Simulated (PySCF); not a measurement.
# C$_{4}$H$_{3}$N$_{2}$Si (SMILES N#CC1=CC=N[SiH]1) (doublet): what the fields show

```csv
atom,x (Å),y (Å),z (Å)
N,3.2492,0.3876,0.0695
C,2.1044,0.2587,0.0451
C,0.7242,0.1457,0.0170
C,0.0023,-1.0419,-0.0519
C,-1.3944,-0.8438,-0.0657
N,-1.8823,0.3942,-0.0149
Si,-0.5853,1.4750,0.0596
H,0.4534,-2.0188,-0.0898
H,-2.0976,-1.6606,-0.1178
H,-0.5649,2.9086,0.1263
```

Geometry: GFN2-xTB.

Computed with PySCF, UKS B3LYP, pcH-1 on C H N Si, non-relativistic, mean-field spin-orbit, GIAO.

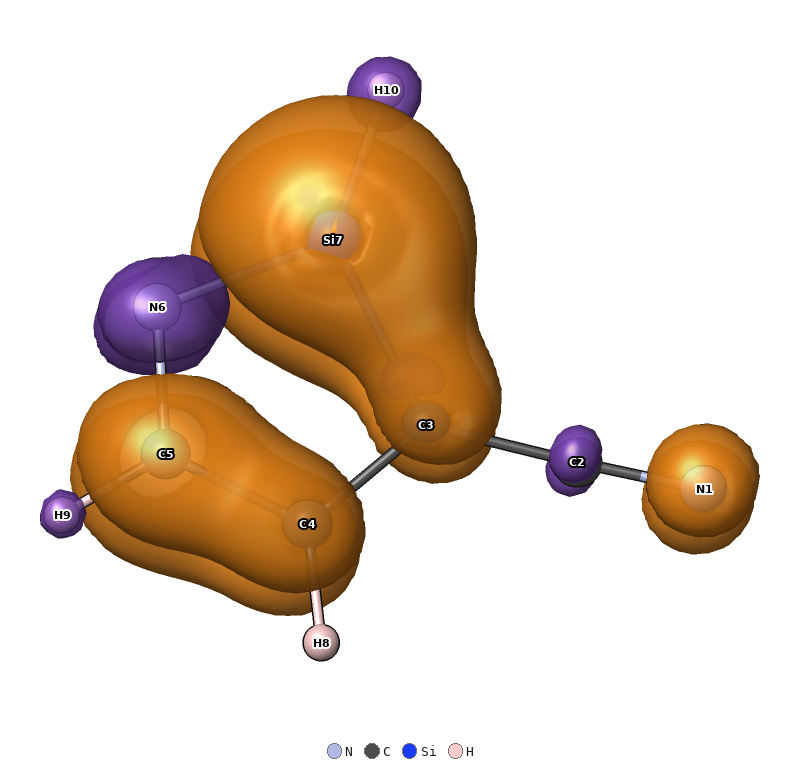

Figure 1. Isosurfaces of the spin density at +0.015 (orange) and −0.015 e/Å³ (purple), seen at a tilt.

> Describe the spin distribution.

The unpaired spin (1 electron) lies mostly on Si7 (about 0.5), C5 (about 0.2), C4 (about 0.1) and C3 (about 0.1), in electrons by Hirshfeld's partition.

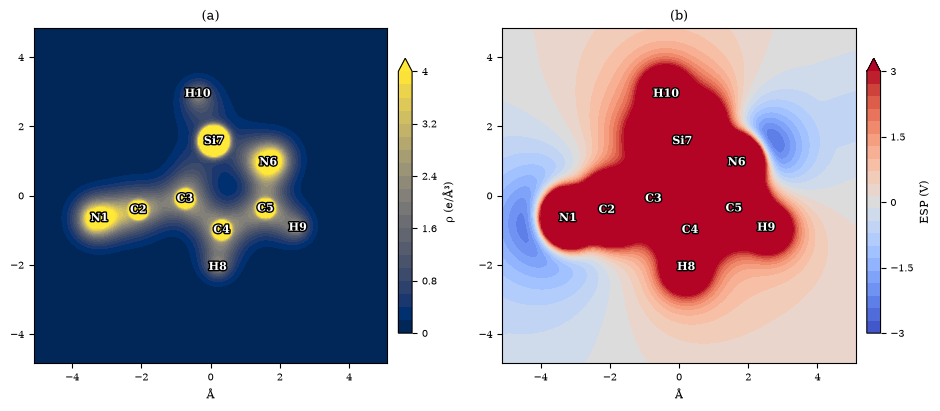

Figure 2. (a) electron density; (b) electrostatic potential on the molecular plane.

> Interpret the plot.

- The section cuts through N, C, Si and H sites.
- C–N (1.15 Å): ρ at the midpoint is about 3.5 e/Å³.
- C–C (1.39 Å): ρ at the midpoint is about 2 e/Å³.
- Si–N (1.69 Å): ρ at the midpoint is about 1.2 e/Å³.
- C–Si (1.87 Å): ρ is about 0.91 e/Å³ halfway.
- C–H (1.08 Å): ρ at the midpoint is about 2.1 e/Å³.
- In this plane, outside the dense part of the molecule, the potential is most negative (−2.4 V) near N6.

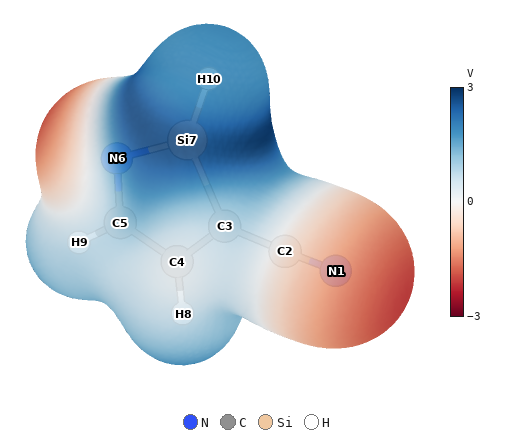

Figure 3. The molecular electrostatic potential painted on the density surface at 0.004 e/bohr³, seen at a tilt; red is negative and blue positive.

> Where is the surface potential most negative and most positive?

The most negative region (about −2.1 V) lies over N1, the most positive (about +2.9 V) over Si7. N1 is a likely acceptor of a hydrogen bond.

Timing: the PySCF run behind this (10 atoms in its input) took 43 s of wall time on one thread of Arm Neoverse V1, with a peak memory of 0.81 GiB. The host was shared with other jobs.
